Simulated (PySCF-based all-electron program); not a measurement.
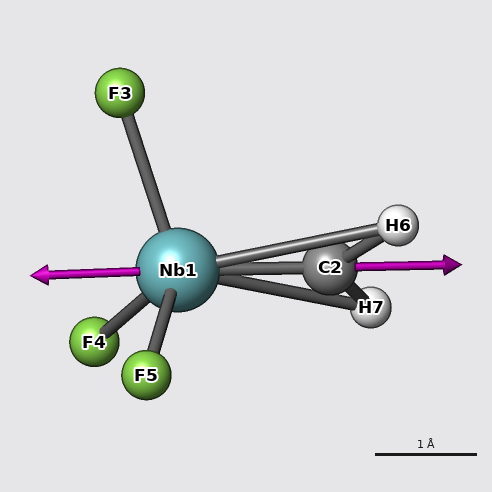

Arrows show the forces on the atoms, 0.05 Å of arrow for 1 eV/Å; forces under a tenth of the largest aren't drawn. Charge 0, singlet. Level of theory: PBE, all-electron, scalar-relativistic (Koelling-Harmon), large uncontracted Gaussian sets (PySCF-based all-electron program).

Q: Which bond do the forces act along most?

A: Nb1–C2, now 1.536 Å: the forces push its atoms apart, so a first step downhill lengthens it.

List the force components in the frame of the picture (x right, y up, z towards the viewer), in eV/Å.

| atom | Fx | Fy | Fz |
| --- | --- | --- | --- |
| Nb1 | −21.96 | −0.85 | 2.41 |
| C2 | 21.38 | 0.45 | −3.41 |
| F3 | 0.00 | 1.12 | 0.43 |
| F4 | 0.01 | −0.28 | −0.50 |
| F5 | 0.12 | −0.46 | 1.11 |
| H6 | 0.19 | −0.09 | −0.20 |
| H7 | 0.24 | 0.11 | 0.15 |
